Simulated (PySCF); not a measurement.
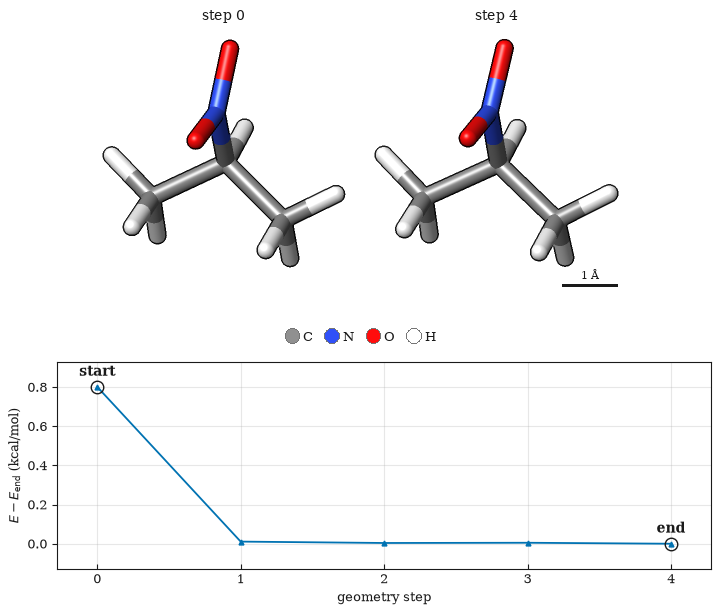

First and last geometry of a relaxation of C$_{3}$H$_{7}$NO$_{2}$, with the history of the run. The picture is a stick view, seen at a tilt.

The start comes from GFN2-xTB.

The calculation used PBE0-D3(BJ)/def2-SVP geometry optimisation, gas phase (PySCF). 

Read the history and describe the run.

It converged. Over 4 geometry steps the energy falls by 0.80 kcal/mol. An O atom moves most after the best rigid fit: 0.045 Å. Largest moves by element: O 0.045 Å, H 0.043 Å, C 0.028 Å, N 0.020 Å. Among the contacts that change: C–N 1.486 → 1.511 Å, C–H 1.086 → 1.099 Å, C–C 1.523 → 1.517 Å. Among the angles between lasting bonds that change: N–C–H 106.3° → 103.6°.

The PBE0-D3(BJ)/def2-SVP geometry optimisation behind this (13 atoms in its input) took 43 s of wall time on one thread (processor not recorded).
